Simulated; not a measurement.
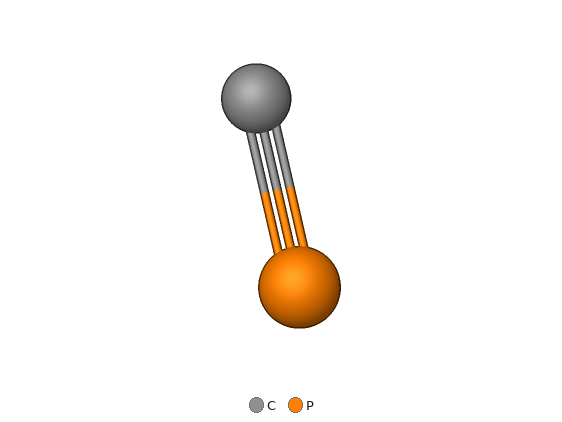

Charge 0, doublet. Harmonic vibrations computed with UKS PBE0-D4/def2-TZVP at a stationary point of the same level.

Question: Minimum or transition state?

Answer: A minimum: no imaginary frequency, and the lowest mode lies at 1303 cm⁻¹.

Question: How many vibrational modes are there, and where do they lie?

Answer: 1 modes: 1303 cm⁻¹.

The PBE0-D4/def2-TZVP vibrational analysis behind this (2 atoms in its input) needed 8 s (wall time) on 2 threads of AMD EPYC 7R13. The host was shared, and the program was a development build.
